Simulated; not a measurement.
Nb$_{2}$Co (3 atoms in the cell), run with an electronic-structure code.

```
crystal:
  lattice:
    - [4.5007153599, 0.0, 0.0]
    - [-2.25035768, 3.8977338369, 0.0]
    - [0.0, 0.0, 2.6805450539]
  atoms:
    - { symbol: Nb, position: [0.3333333333, 0.6666666667, 0.5] }
    - { symbol: Nb, position: [0.6666666667, 0.3333333333, 0.5] }
    - { symbol: Co, position: [0.0, 0.0, 0.0] }
basis:
  ecutwfc: 420
kpoints:
  mp_grid: { grid: [12, 12, 18] }
hamiltonian:
  xc: pbe
scf:
  occupations: { method: gaussian, width: 0.1 }
  convergence: { dr2_threshold: 1.0e-20 }
  max_iter: 80
output:
  forces: true
  eigenvalues: true
  stress: true
```

Command:
```bash
dft run input.yaml --threads 1 --pin off --max-ram 2560MiB --backend cpu --events-out ev --progress --plain --runs-dir out
```

**What does the convergence history look like?**

The run converged; it took 17 iterations. The residual falls at every step. The input holds an odd setting (a threshold meant to be out of reach), but it does no harm here.

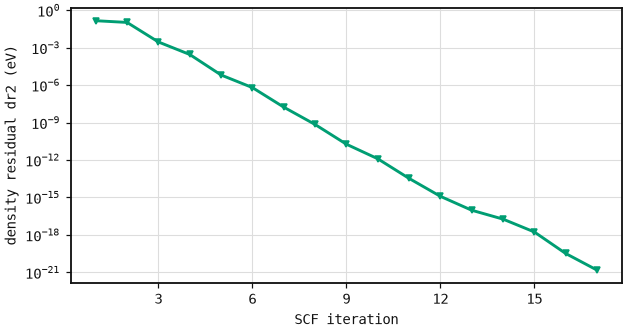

SCF iterations of a calculation: density residual dr2. The starting density is a sum of atomic densities corrected by a trained network.

The run behind this (3 atoms in its input) took 20 s of wall time on one thread of Arm Neoverse V1, with a peak memory of 0.44 GiB. The host was shared, so the time is rough. The program was a development build.
